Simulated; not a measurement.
# Layer-resolved density of states of Se/Fe(100)

The density of states of Se/Fe(100), projected onto the atoms of each layer (LDA, 5 × 5 k-points in the plane). Symbols along the top name the layers, the dashed line is the Fermi level. The brightest or darkest 1 % of values share one colour.

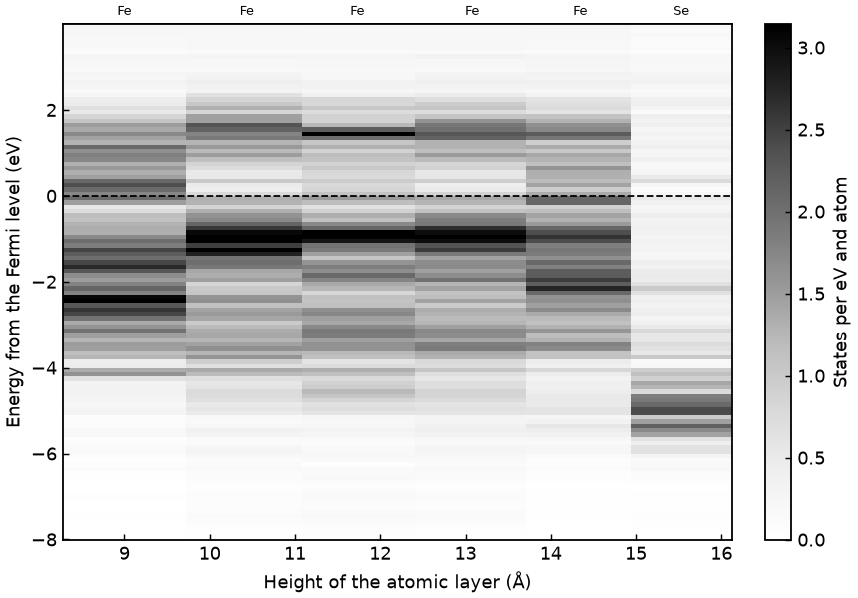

The filled Se states in this window gather around −5.0 eV: 50 % of them lie within 0.75 eV of it. Within 1 eV of the Fermi level the Fe layers at 9.0 and 14.3 Å have the most states, 1.54 per eV and atom, and the Se layer at 15.5 Å (one atom a cell, where full layers have four) the fewest, 0.34. There is one Se atom to 32.9 Å² of surface. Se sits on the upper face alone, in hollows; whether it would rather sit elsewhere isn't told here. The lower face is bare.

Unless a measurement is named, the values are calculated.

The run (relaxation of atoms and DOS, LDA, spin-polarised, Fe20Se, 21 atoms, k-mesh 5×5×1, cutoff 420 eV) took 16 min on 4 threads of Arm Neoverse V1, shared host.
